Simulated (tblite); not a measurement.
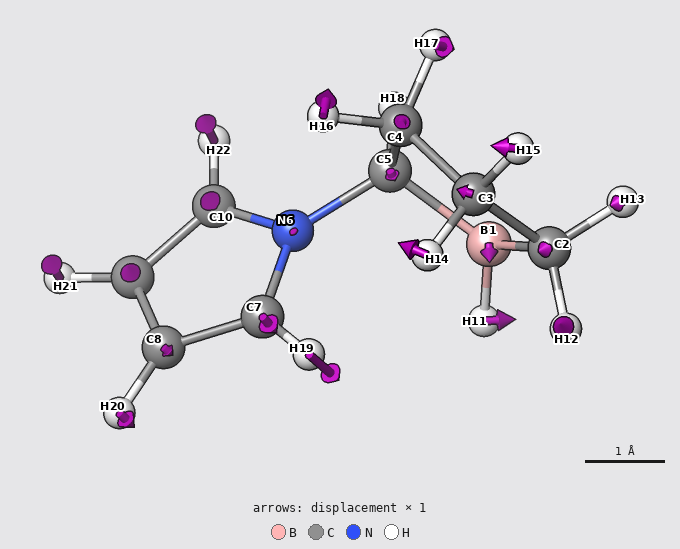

A relaxation of C8H12BN. The starting structure is drawn; purple arrows show the displacements, at their true length. The two geometries are superimposed by the best rigid fit.

Style: ball-and-stick. Shown at a tilt.

All numbers below come from tblite, GFN2-xTB geometry optimisation, gas phase. 

**Which element moves most?**

Hydrogen: up to 0.84 Å, against 0.42 Å for carbon.

**What happened in the run?**

Over 116 geometry steps the energy falls by 11.0 kcal/mol. An H atom moves most after the best rigid fit: 0.84 Å. Largest moves by element: H 0.84 Å, C 0.42 Å, B 0.28 Å, N 0.08 Å. Among the contacts that change: C–H 1.121 → 1.090 Å, C–C 1.522 → 1.548 Å, C–N 1.468 → 1.445 Å, C–C 1.388 → 1.408 Å. Among the angles between lasting bonds that change: C–B–H 118.7° → 127.8°, B–C–H 108.6° → 114.2°, B–C–H 111.6° → 117.1°. Groups turn about C–N by about 30°.

Run time: the GFN2-xTB geometry optimisation behind this (22 atoms in its input) took 0.94 s on one thread of Arm Neoverse V1, with a peak memory of 0.18 GiB. The host was shared with other jobs.
